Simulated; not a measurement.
**Single-point calculation of MgCl2**

System: MgCl2, SMILES [Cl][Mg][Cl].
Method: wB97X/cc-pVTZ, RKS.

The geometry comes from this level: PBE0-D4/def2-TZVP.

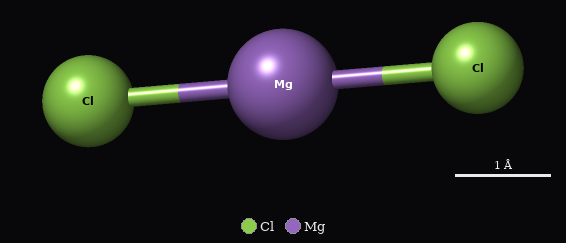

The structure as given in the input (ball-and-stick view, seen at a tilt). Sticks mark near contacts.

Key numbers:

- outcome: converged
- total energy: −1120.672447 hartree
- basis functions: 102
- SCF solution under orbital rotations: stable
- HOMO: −11.44 eV
- LUMO: 0.02 eV
- hardware: 1 thread of Arm Neoverse V2, 24 GiB of memory available, shared host
- wall time: 30 s
- peak memory: 0.46 GiB

Input file:
```yaml
crystal:
  periodic: [false, false, false]
  atoms:
    - {symbol: Cl, position_ang: [0.464200, 2.042800, 0.469200]}
    - {symbol: Mg, position_ang: [-0.005100, -0.021200, -0.004700]}
    - {symbol: Cl, position_ang: [-0.470100, -2.086400, -0.477600]}
basis:
  gaussian:
    orbitals: cc-pVTZ
output: {orbitals: {seedname: orbitals}}
hamiltonian:
  xc: {name: wB97X}
accuracy: high
```

Run as:
```bash
dft run job.yaml --threads 1 --pin off --max-ram 3480MiB --events-out events.jsonl --progress --plain --runs-dir runs
```

What the program printed:
```
Functional definition: wB97X
  name "wB97X"
  parameter omega = 0.3/bohr
  parameter cx = 0.157706
  parameter cx1 = 0.726479
  parameter cx2 = 1.04760
  parameter cx3 = -5.70635
  parameter cx4 = 13.2794
  parameter css1 = -4.33879
  parameter css2 = 18.2308
  parameter css3 = -31.7430
  parameter css4 = 17.2901
  parameter cos1 = 2.37031
  parameter cos2 = -11.3995
  parameter cos3 = 6.58405
  parameter cos4 = -3.78132
  exchange = spin_sum(e_x_unif_sr(omega)*poly(b97_u_x, 1 - cx, cx1, cx2, cx3, cx4)) + cx*exact_x_sr(omega)
      + exact_x_lr(omega)
  correlation = spin_sum(e_c_pw_same_spin*poly(b97_u_same, 1, css1, css2, css3, css4))
      + integral(e_c_pw_opposite_spin*poly(b97_u_opposite, 1, cos1, cos2, cos3, cos4))
1424 factors; integrals over basis functions are off by at most 3.3e-9 eV
344 factors; integrals over basis functions are off by at most 1.9e-9 eV
mean field evaluation 1: about -30493.4850 eV, gradient 2.2e1 eV
mean field evaluation 2: about -30494.4953 eV, gradient 1.6e1 eV
mean field evaluation 4: about -30494.9807 eV, gradient 1.0e0 eV
mean field evaluation 8: about -30495.0507 eV, gradient 1.3e-1 eV
mean field evaluation 16: about -30495.0508 eV, gradient 2.9e-6 eV
mean field -30495.05081876 eV, -1120.6724473017 hartree, gradient 3.5e-8 eV, S^2 0.000000; 0 other end points of the search recorded, 0 dependent functions left out
reference -30495.05081469 eV, -1120.6724471522 hartree; 23, 23 occupied and 79, 79 virtual orbitals, 1424 factors
Total energy: -30495.05081469 eV, -1120.6724471522 hartree
```

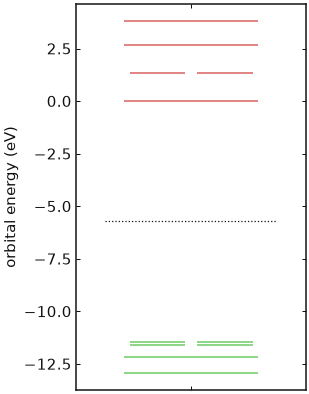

Orbital energies near the frontier; the dotted line parts filled from empty levels, and levels within 0.02 eV of each other stand side by side. Highest filled −11.44 eV, lowest empty 0.02 eV, 11.46 eV apart.
